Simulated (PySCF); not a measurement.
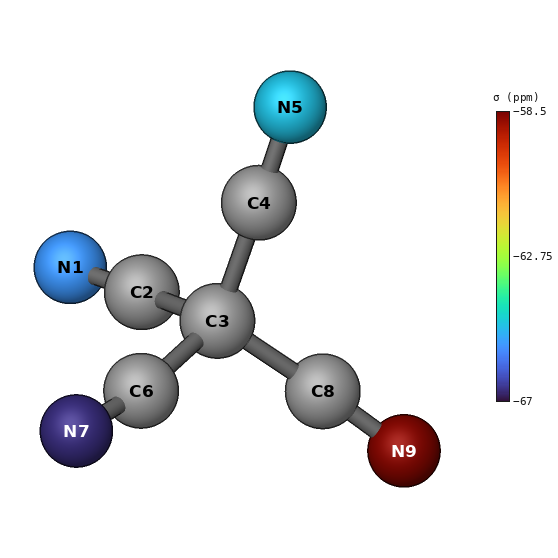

Atoms are coloured by their isotropic NMR shieldings (N only, the others grey). Geometry: a frame of a GFN2-xTB molecular-dynamics simulation, not a minimum. Level of theory: GIAO PBE0/pcSseg-1 NMR shielding, non-relativistic, gas phase (PySCF 2.14.0).

Which N atom is the most shielded (lowest chemical shift)?

Answer. N9 (−58.6 ppm).

Which N atom is the least shielded (highest chemical shift)?

Answer. N7 (−66.6 ppm).

How wide is the range of N shifts?

Answer. 8.0 ppm.

Give the isotropic NMR shieldings of the N atoms atom by atom.

```json
{"atom": "N1", "σ (ppm)": "−65.3"}
{"atom": "N5", "σ (ppm)": "−64.8"}
{"atom": "N7", "σ (ppm)": "−66.6"}
{"atom": "N9", "σ (ppm)": "−58.6"}
```

Time and hardware: the PBE0/pcSseg-1 NMR shielding run behind this (9 atoms in its input) took 41 s on one thread (processor not recorded).
